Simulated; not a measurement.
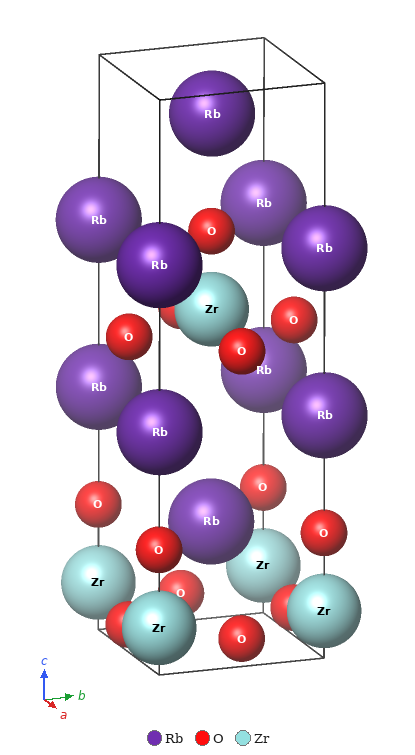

Spheres-only drawing of the structure, looking slightly off an axis. Atoms at the boundary of the drawn cell (a repeat of the simulation cell) (the box) are drawn once for each face, edge or corner they touch.

Rb2ZrO3, a = 4.12 Å, b = 4.12 Å, c = 14.04 Å, α = 89.95°, β = 89.79°, γ = 90.00°.

Theory: DFT, PBEsol, plane waves, PAW. Numerical settings: an energy cutoff of 420 eV, k-points about 0.36 Å⁻¹ apart, Fermi-Dirac smearing of 0.05 eV, no spin polarisation.

> What does the calculation say: metal or gapped?

A semiconductor at this level, with a gap of 2.00 eV, indirect; the smallest direct gap is 2.64 eV.

Origin of the cell: a structure type filled with these elements by a generator (whether the compound takes this form wasn't checked). The geometry is the end of a relaxation with DFT, PBEsol, plane waves, PAW.

Timing: the PBEsol relaxation behind this (6 atoms in its input) took 23 min on 2 threads of Arm Neoverse V1, with a peak memory of 0.75 GiB. The host was shared, so the time is rough. The program was a development build.
